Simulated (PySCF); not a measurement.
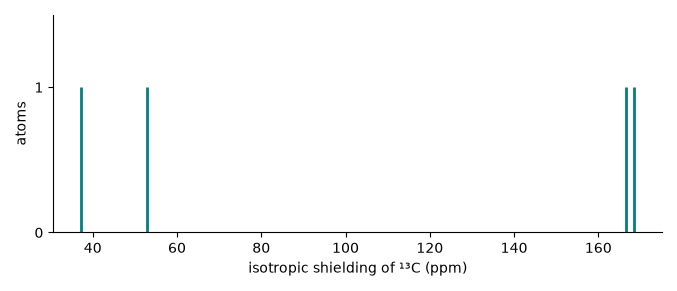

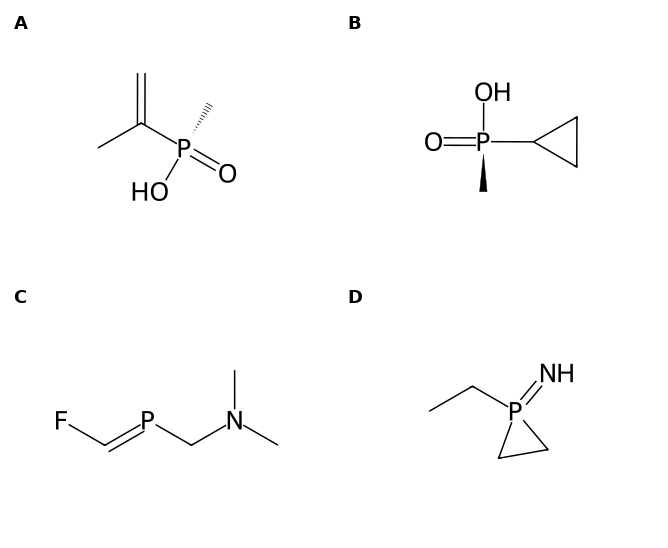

The sticks are computed shieldings of one of the molecules, for one fixed geometry (GFN2-xTB) with near-equal lines merged to their mean. Low shielding means a high chemical shift. Method: GIAO PBE0/pcSseg-1 NMR shielding, non-relativistic, gas phase (PySCF 2.14.0).

> Which molecule gives this pattern?

A, `C=C(C)[P@@](C)(=O)O`. Its 4 C atoms give lines at 37.2, 53.0, 166.6, 168.6 ppm.

The geometry is semi-empirical. Around P such bond lengths and angles can be off by a tenth of an ångström or more and by several degrees, and values that hang on the shape move with them.

Run times: 4 timed runs behind this (PBE0/pcSseg-1 NMR shielding; inputs of 16 atoms) took 55 to 93 s of wall time each, on one thread (processor not recorded).
